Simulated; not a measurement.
# H-terminated Si(111) with 2 oxygen atoms in back bonds of a 2×2 cell: bands and core levels, part 3 of 3

What would XPS and angle-resolved spectra of H-terminated Si(111) with 2 oxygen atoms in back bonds of a 2×2 cell look like?

DFT, PBE, plane-wave PAW, scalar-relativistic; PAW set soft_1.

So far, gap on the k-mesh (eV): step 2 (relaxing the atoms) 1.10.

## Step 3: Bands by layer (continued)

This run's widths, added to any smearing of the DOS itself: Gaussian 0.45 eV, Lorentzian 0.1 eV plus 0.08 an eV of depth. The intensity by binding energy, zero at the valence-band maximum; values in % of the maximum within 13 eV:

| binding energy (eV) | 21.2 eV | 100 eV | 150 eV | 1486.7 eV | 8047.8 eV |
| --- | --- | --- | --- | --- | --- |
| 0.0 | 9.27 | 13.7 | 15.5 | 8.38 | 3.44 |
| 2.5 | 57.9 | 67.5 | 82.2 | 55.9 | 25.2 |
| 5.0 | 79.8 | 83.8 | 84.6 | 53.3 | 40.1 |
| 7.5 | 35.1 | 43.5 | 49.7 | 70.7 | 65.9 |
| 10.0 | 23.4 | 35.0 | 43.0 | 87.0 | 86.5 |
| 12.5 | - | 3.99 | 5.02 | 9.60 | 9.25 |
| 15.0 | - | 2.11 | 2.75 | 3.65 | 2.89 |
| 17.5 | - | 4.67 | 6.42 | 6.74 | 4.04 |
| 20.0 | - | 32.8 | 45.8 | 45.5 | 24.8 |

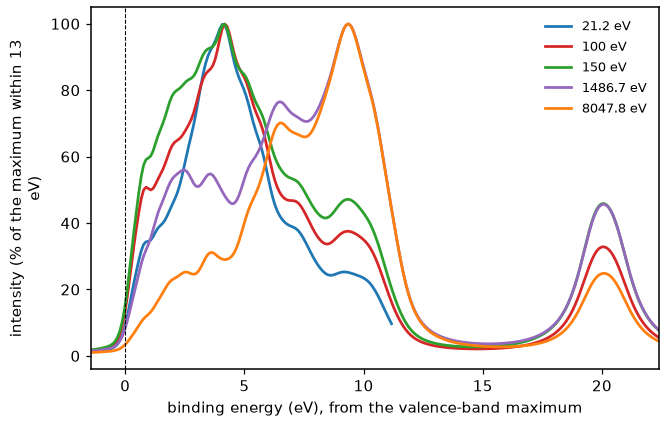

Intensity, plotted against binding energy.

Maxima picked by a test of local sharpness, so broad peaks and shoulders can be missing; peaks within 0.45 eV of a curve's cut are left out. Valence peaks, by row:

| photon energy (eV) | binding energy (eV) | height (% of the maximum within 13 eV) | main shell | its share (%) |
| --- | --- | --- | --- | --- |
| 21.2 | 9.199 | 25.28 | O 2p | 55.7 |
| 21.2 | 4.099 | 100 | O 2p | 66.28 |
| 100 | 20.05 | 32.86 | O 2s | 92.09 |
| 100 | 9.349 | 37.53 | O 2p | 40.81 |
| 100 | 4.199 | 100 | O 2p | 74.11 |
| 100 | 0.8985 | 50.77 | Si 3p | 50.65 |
| 150 | 20.05 | 45.91 | O 2s | 92.93 |
| 150 | 9.349 | 47.15 | Si 3s | 51.57 |
| 150 | 4.149 | 100 | O 2p | 62.72 |
| 1487 | 20.05 | 45.69 | O 2s | 91.13 |
| 1487 | 9.349 | 100 | Si 3s | 92.16 |
| 1487 | 6.499 | 76.56 | Si 3s | 81.7 |
| 1487 | 3.549 | 54.85 | Si 3p | 47.21 |
| 1487 | 2.449 | 56 | Si 3p | 65.63 |
| 8048 | 20.1 | 24.87 | O 2s | 86.52 |
| 8048 | 9.349 | 100 | Si 3s | 98.07 |
| 8048 | 6.549 | 70.19 | Si 3s | 95.67 |
| 8048 | 3.599 | 31.18 | Si 3s | 80.29 |
| 8048 | 2.549 | 25.27 | Si 3s | 69.28 |

From the valence-band maximum. Planar mean, electrostatic potential against z:

| z (Å) | planar mean, electrostatic potential (eV) |
| --- | --- |
| 0 | 4.90 |
| 2 | 4.68 |
| 4 | 4.68 |
| 6 | 4.55 |
| 8 | -3.70 |
| 10 | -0.0850 |
| 12 | -9.98 |
| 14 | 0.00761 |
| 16 | -5.40 |
| 18 | 4.71 |
| 20 | 5.09 |
| 22 | 5.09 |
| 24 | 4.98 |

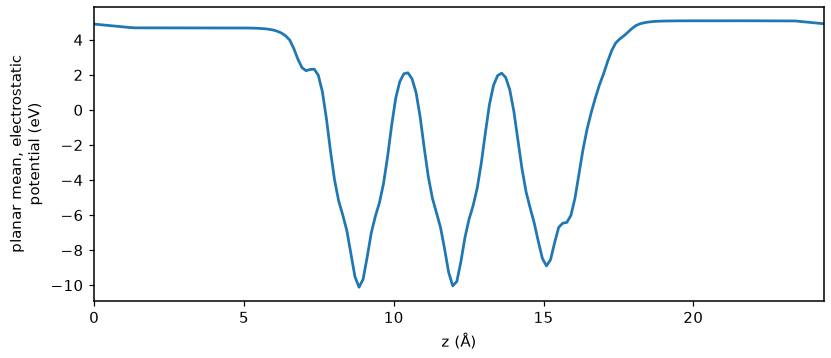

Planar mean, electrostatic potential against z.

The intensity has structure finer than the step of the table below, so its rows give means over 2.5 eV, whole bins alone (the curve runs from -22.4 to 1.43 eV). Peaks (eV: height): Si K-beta -2.27: 99.9; Si K-beta, E along x -2.17: 102; Si K-beta, E along y -2.17: 100; Si K-beta, E along z -2.47: 100; Si L2,3 -9.37: 100.0.

Shapes are the site's partial DOS without matrix elements, which overweights lines from ligand s bands. The intensity by emission energy less the core level's binding energy, zero at the valence-band maximum; means over each step; 7 of 9 lines; values in % of the unpolarised maximum:

| emission energy less the core level's binding energy (eV) | Si K-beta | Si K-beta, E along x | Si K-beta, E along y | Si K-beta, E along z | Si L2,3 | O K | O K, E along x |
| --- | --- | --- | --- | --- | --- | --- | --- |
| -20.0 | 1.30 | 1.25 | 1.48 | 1.17 | 2.45 | 0.804 | 0.514 |
| -17.5 | 0.710 | 0.678 | 0.782 | 0.669 | 1.22 | 0.526 | 0.465 |
| -15.0 | 0.840 | 0.846 | 0.854 | 0.822 | 2.08 | 0.825 | 0.831 |
| -12.5 | 2.41 | 2.50 | 2.46 | 2.27 | 13.4 | 3.31 | 3.45 |
| -10.0 | 11.3 | 12.1 | 12.0 | 9.87 | 81.2 | 19.3 | 20.3 |
| -7.5 | 21.2 | 20.7 | 20.4 | 22.4 | 70.9 | 31.8 | 31.9 |
| -5.0 | 40.9 | 37.5 | 36.4 | 48.9 | 39.0 | 80.8 | 77.5 |
| -2.5 | 88.9 | 88.2 | 87.3 | 91.1 | 17.5 | 46.5 | 47.9 |
| 0.0 | 30.5 | 34.7 | 34.4 | 22.4 | 3.18 | 14.6 | 16.9 |

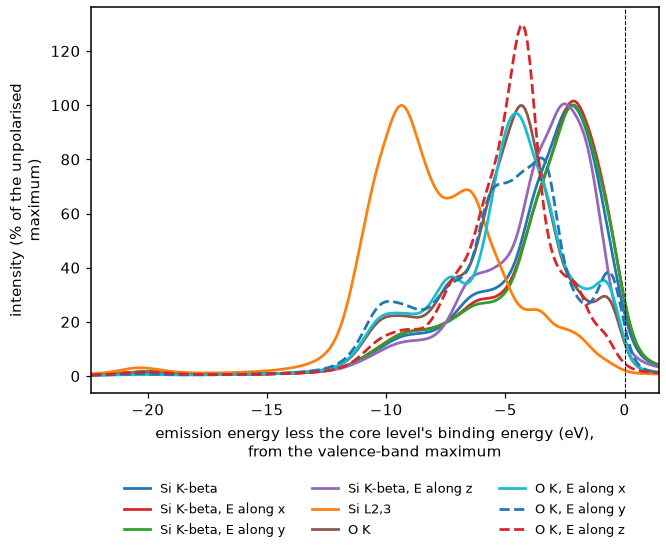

Intensity, plotted against emission energy less the core level's binding energy.

Window up to 4.9 eV. Shell moments, by row:

| element | shell | occupied states an atom | centre of occupied part (eV) | rms width of occupied part (eV) | centre up to the window's top (eV) | rms width up to the window's top (eV) |
| --- | --- | --- | --- | --- | --- | --- |
| H | 1s | 1.03 | -4.798 | 2.327 | -2.541 | 4.261 |
| O | 2s | 1.64 | -18.47 | 4.658 | -16.93 | 7.173 |
| O | 2p | 5.084 | -5.15 | 2.693 | -4.758 | 3.169 |
| Si | 3s | 1.184 | -8.049 | 2.794 | -5.194 | 5.467 |
| Si | 3p | 2.682 | -3.813 | 2.934 | -1.248 | 4.226 |

Table of broadened DOS, unweighted empty DOS by E, zero at the valence-band maximum; read off at these points:

| E (eV) | broadened DOS, unweighted empty DOS (states/eV/cell) |
| --- | --- |
| 0.0 | 0 |
| 0.5 | 0.0232 |
| 1.0 | 1.81 |
| 1.5 | 5.71 |
| 2.0 | 12.1 |
| 2.5 | 14.8 |
| 3.0 | 17.5 |
| 3.5 | 18.9 |
| 4.0 | 22.8 |

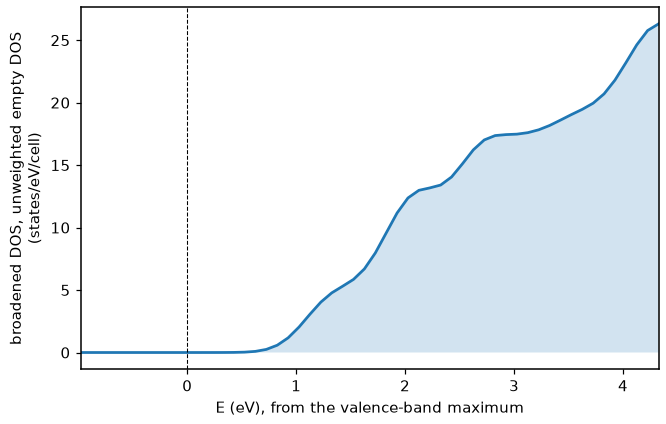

Broadened DOS, unweighted empty DOS against E.

Recipe: projected DOS times atomic cross section and asymmetry factor (unpolarised light, 90° from the beam), occupied states only, Fermi edge at 20 K, a Lorentzian width of 0.1 eV growing by 0.08 eV per eV of binding energy, and a resolution of 0.45 eV. Each atom is damped by exp[−depth/(λ cos θ)], θ = 45° from the normal, λ from the universal curve. Curves are cut 10 eV under the photon energy, above any shell that the free atom's threshold puts out of reach, or at the lower edge of the window: 11.2 eV at 21.2 eV, 22.4 eV at 100 eV, 22.4 eV at 150 eV, 22.4 eV at 1486.7 eV and 22.4 eV at 8047.8 eV. Matrix elements of the solid and inelastic losses aren't modelled, nor non-dipole terms, which matter above 3 keV.

How the area divides among the shells (%):

| shell | 21.2 eV | 100 eV | 150 eV | 1486.7 eV | 8047.8 eV |
| --- | --- | --- | --- | --- | --- |
| H 1s | 26.6 | 1.5 | 1.0 | 0.1 | 0.0 |
| O 2s | 0.0 | 14.6 | 17.6 | 16.8 | 11.3 |
| O 2p | 58.1 | 46.3 | 33.9 | 2.7 | 0.3 |
| Si 3s | 4.9 | 12.8 | 17.2 | 61.3 | 83.6 |
| Si 3p | 10.4 | 24.8 | 30.4 | 19.1 | 4.7 |

Regions along c: top from 15.5 to 21.6 Å, middle from 10.2 to 14.5 Å, bottom from 3.0 to 9.1 Å. The top region's edge passes close to a layer, so the weights are only a guide.

The largest force component on a free atom is 0.020 eV/Å, so the atoms are at rest for these settings too.

## Step 4: Outcome

```
ionisation potential          : 5.09 eV (upper face; lower face 4.68 eV)
electron affinity (Kohn–Sham) : 3.98 eV (slab's lowest empty level against the upper vacuum)
```

**Reading.** The valence top of H-terminated Si(111) with 2 oxygen atoms in back bonds of a 2×2 cell lies 5.09 eV (upper face; lower face 4.68 eV) below the vacuum and the lowest empty level 3.98 eV below the vacuum of the upper face. Only the strongest levels a point were stored, too few to count surface states. The upper face's value lies 0.40 eV above that of the hydrogen-covered lower face; the difference is the dipole step of the groups. A full set of core levels wasn't obtained in this session. At 21.2 eV the valence spectrum has its highest listed peaks within 10.8 eV at 4.1 eV (O 2p) and 9.2 eV (O 2p). At 1486.7 eV the valence spectrum has its highest listed peaks within 13 eV at 2.4 eV (Si 3p), 3.5 eV (mixed, Si 3p leading), 6.5 eV (Si 3s) and 9.3 eV (Si 3s). The shell named is the one with most of the intensity, cross sections included, not always the one with most states there. In the main run, from 1486.7 eV towards hard X-rays the Si 3s share grows by 22 points, as its cross section falls more slowly with photon energy than those of the shells it gains on. The spectra rest on a 3×3×1 mesh, so closely spaced maxima can be ripples of the mesh. The slab's own atoms span 7.8 Å, so bulk bands appear as a few quantum-well levels, and states of the two faces can mix. The affinity uses the Kohn–Sham gap, which is too small, so the true affinity is lower and the true ionisation potential usually higher.

Measured cost of this study's runs, whether or not they are used above (PBE, Si12H4O, 34 atoms, k-mesh 3×3×1, cutoff 420 eV), all on 4 threads of Arm Neoverse V1, shared host:

| run | wall time |
| --- | --- |
| relaxation of atoms | 2.2 min |
| SCF, states at listed k-points and DOS | 5.3 min |

[Logs are printed without paths, hosts, clocks, repeated set-up lines and the standing remarks that a program may print on its own settings, such as how far it seeks lower states.]

[Hosts, paths, dates, database ids (printed as entryN), source tags and the programs' standing remarks are cut or masked in the printed files.]

[Maps of the electrostatic potential energy from the program leave out the sawtooth potential of an applied field or a dipole correction, so their vacuum need not be flat; work functions include it.]
